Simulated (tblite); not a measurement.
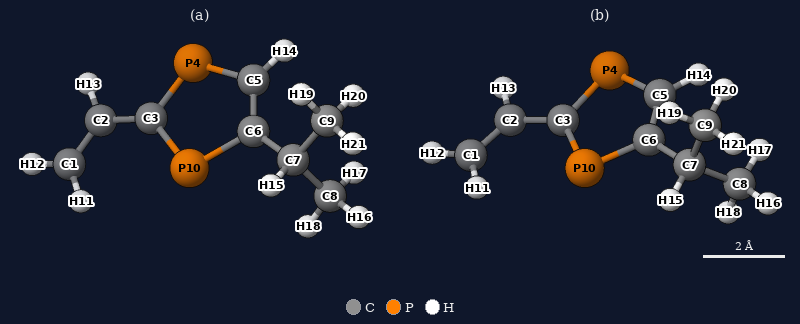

The structure of C8H11P2 (charge −1) before (left) and after (right) a relaxation, at one scale.

A ball-and-stick model, seen at a tilt.

Theory: GFN2-xTB geometry optimisation, gas phase (tblite 0.8.0). 

> Summarise the run.

Over 138 geometry steps the energy falls by 32.9 kcal/mol. The largest move after the best rigid fit is that of H14, 0.94 Å. Largest moves by element: H 0.94 Å, P 0.66 Å, C 0.64 Å. Some distances before and after: C6–P10 1.915 → 1.750 Å, P4–C5 1.884 → 1.735 Å, C3–P10 1.864 → 1.755 Å, C3–P4 1.724 → 1.754 Å. Bond angles that change, for instance: P4–C3–P10 101.4° → 116.7°, C3–P4–C5 108.9° → 94.0°, C3–P10–C6 105.6° → 94.2°. Among other motions, torsion angles change about C6–C7 by about 40°.
